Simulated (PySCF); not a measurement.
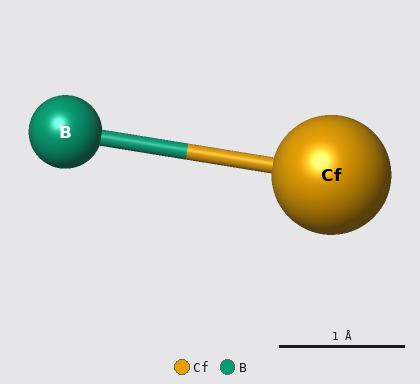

A diatomic species, drawn at its SCS-MP2/jorge-TZP-DKH (UHF) bond length. The species is neutral and a spin octet. Singly occupied orbitals: π↑↑↑ δ↑↑ σ↑ φ↑. Program: PySCF 2.14.0; spin-free X2C-1e, Gaussian nucleus.

Give the equilibrium distance, the harmonic wavenumber and the dissociation energy to ground-configuration atoms with B2PLYP/jorge-TZP-DKH (UKS); HF/jorge-TZP-DKH (UHF); MP2/jorge-TZP-DKH (UHF); PBE/jorge-TZP-DKH (UKS); PBE0/jorge-TZP-DKH (UKS); SCS-MP2/jorge-TZP-DKH (UHF); r2SCAN/jorge-TZP-DKH (UKS); revPBE/jorge-TZP-DKH (UKS).

The species is CfB.

| level | r_e (Å) | ω_e (cm⁻¹) | D_e (eV) |
| --- | --- | --- | --- |
| B2PLYP/jorge-TZP-DKH (UKS) | 2.123 | 481 | 1.42 |
| HF/jorge-TZP-DKH (UHF) | 2.395 | 423 | 0.81 |
| MP2/jorge-TZP-DKH (UHF) | 2.110 | 504 | 1.68 |
| PBE/jorge-TZP-DKH (UKS) | 2.105 | 528 | 2.25 |
| PBE0/jorge-TZP-DKH (UKS) | 2.155 | 502 | 1.77 |
| SCS-MP2/jorge-TZP-DKH (UHF) | 2.156 | 470 | 1.30 |
| r2SCAN/jorge-TZP-DKH (UKS) | 2.133 | 544 | 2.28 |
| revPBE/jorge-TZP-DKH (UKS) | 2.125 | 519 | 2.06 |
